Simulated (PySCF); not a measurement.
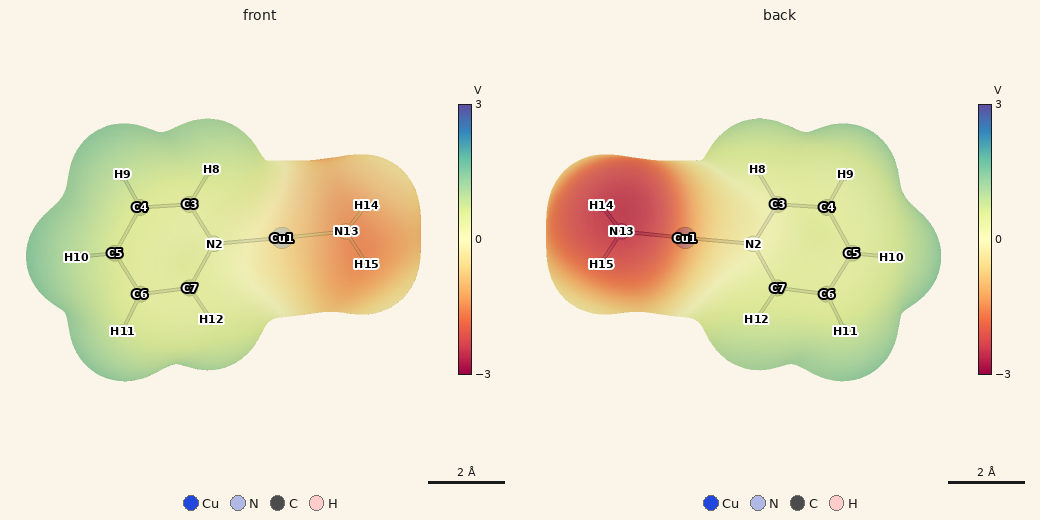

*C₅H₇CuN₂ (Cu(py)(NH2)). The electrostatic potential painted on the density surface at 0.001 e/bohr³, seen from the front and from behind; red is negative and blue positive.*

Geometry: PBE0-D3(BJ)/def2-SVP.

These are results of CAM-B3LYP/def2-SVPD, SCF density, gas phase (PySCF 2.14.0), not measurements.

Input file:

```
{"job": {"kind": "uv", "xc": "CAM-B3LYP", "basis": "def2-SVPD", "ip": false, "nstates": 15}, "charge": 0, "multiplicity": 1}
Cu    -0.119485    -0.020001    -2.144517
N     -0.071989    -0.001850    -0.239059
C      0.011133     1.154729     0.439100
C      0.073270     1.207250     1.825514
C      0.047913     0.016245     2.547833
C     -0.040951    -1.184079     1.846105
C     -0.098453    -1.149354     0.459048
H      0.028272     2.067005    -0.161658
H      0.140045     2.174563     2.326526
H      0.096694     0.023044     3.638969
H     -0.065814    -2.144542     2.363817
H     -0.167802    -2.069191    -0.126243
N     -0.257900    -0.034606    -3.956900
H      0.233194     0.749189    -4.391433
H      0.159094    -0.864502    -4.383101
```

Launched as:

```sh
OMP_NUM_THREADS=1 python probes_run.py task.json out
```

### Which sites attract a positive test charge, and which a negative one?

A positive charge is drawn to the negative regions and a negative charge to the positive ones. The most negative region (about −2.6 V, or −60 kcal/mol for a unit charge) lies over N13, the most positive (about +1.4 V, or +32 kcal/mol for a unit charge) over H10. N13 is a likely acceptor of a hydrogen bond.

Cost: the TDDFT CAM-B3LYP/def2-SVPD run behind this (15 atoms in its input) took 1.8 min of wall time on one thread of Arm Neoverse V1, with a peak memory of 1.2 GiB. The host was shared, so the time is rough.
